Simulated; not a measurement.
AlClF₂···H₂O

```xyz
7

Al   -0.2607   -1.3272    0.3576
O    -0.0973    1.6086   -0.7713
F    -0.8594   -2.1837   -0.9033
F    -1.1378   -1.1304    1.7264
H     0.8521    1.4838   -0.6230
Cl    1.8476   -0.7489    0.3598
H    -0.3444    2.2980   -0.1460
```

Not at a stationary point (largest force 1.5 eV/Å).

All numbers below come from an electronic-structure code, RKS PBE0-D4/6-31G*.

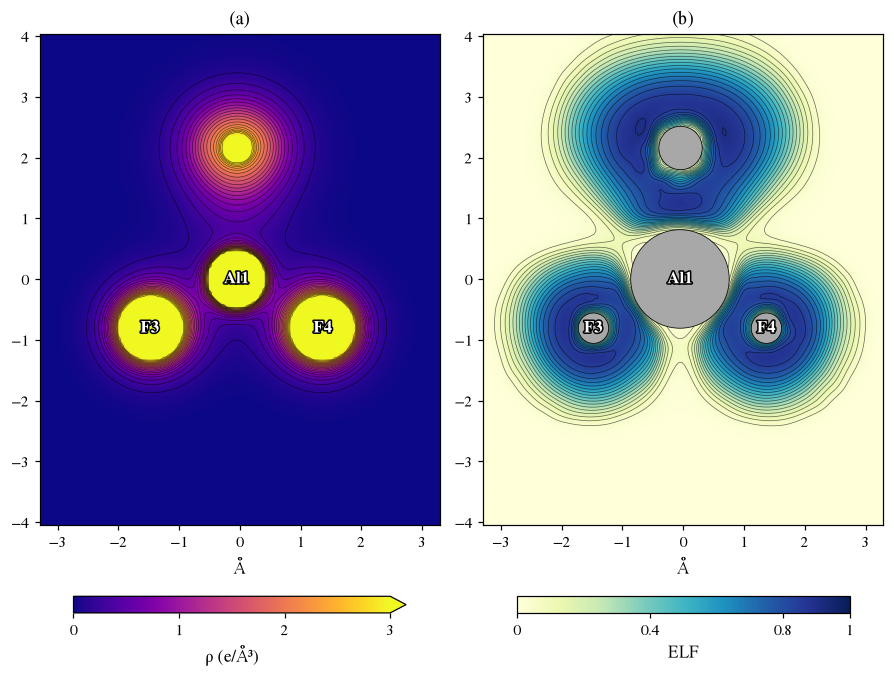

Figure 1. (a) total electron density; (b) ELF on the plane of atoms F3, Al1 and F4. Grey discs cover the atomic cores in the ELF map.

Q: Describe what can be read from this map.

A: Atoms in the plane: Al and F.
Al–F (1.64 Å): ρ at the midpoint is about 0.89 e/Å³; the ELF peaks at about 0.85 in the valence shell of F, 0.5 Å from its nucleus, and is about 0.30 at the midpoint.
The ELF also peaks beside F3, F4 and Cl6, away from the bonds: lone-pair regions.

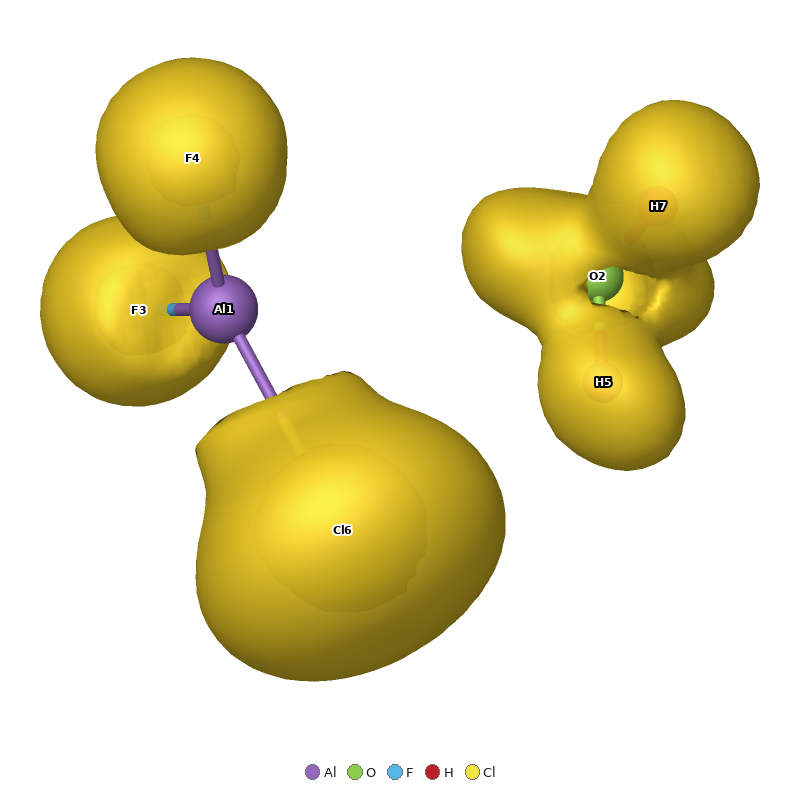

Figure 2. Isosurface of the electron localisation function at 0.75 (yellow), seen across its widest extent. Only the valence region is drawn (cores and ρ < 0.01 e/Å³ removed).

Q: Where are the electrons localised?

A: The surface consists of one region on Cl in which the atom's valence shell and bonds are merged, two regions wrapped around F (the valence shell of each) and one joined region spread over several atoms (H, O), in which their bonds and any lone pairs are merged. Profiles from the grid: Al1···O2 (3.15 Å): the ELF is about 0.05 at the midpoint.

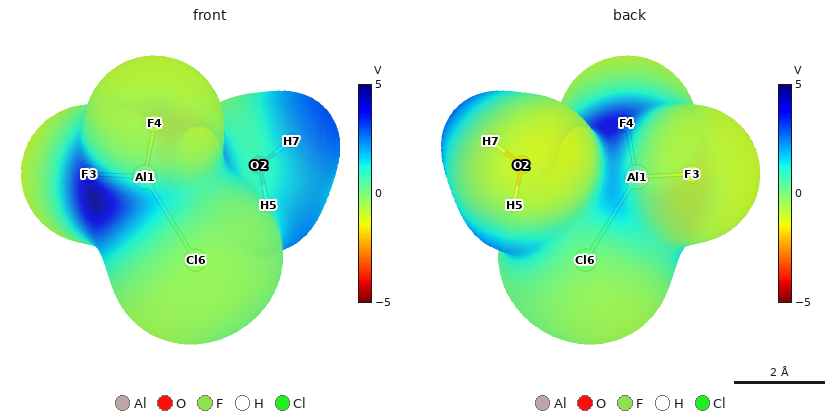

Figure 3. The molecular electrostatic potential painted on the density surface at 0.002 e/bohr³, seen from the front and from behind; red is negative and blue positive.

Q: Describe the electrostatic potential map.

A: The most negative region (about −1.3 V) lies over O2, the most positive (about +4.2 V) over Al1. O2 is a likely acceptor of a hydrogen bond.

Timing: the PBE0-D4/6-31G* relaxation behind this (7 atoms in its input) took 37 s of wall time on 2 threads of AMD EPYC 7571, with a peak memory of 0.19 GiB. Launch command: `dft run input.yaml --threads 2 --pin off --max-ram 3072MiB --backend cpu --events-out ev --progress --plain --runs-dir out`. The host was shared with other jobs. The program was a development build.
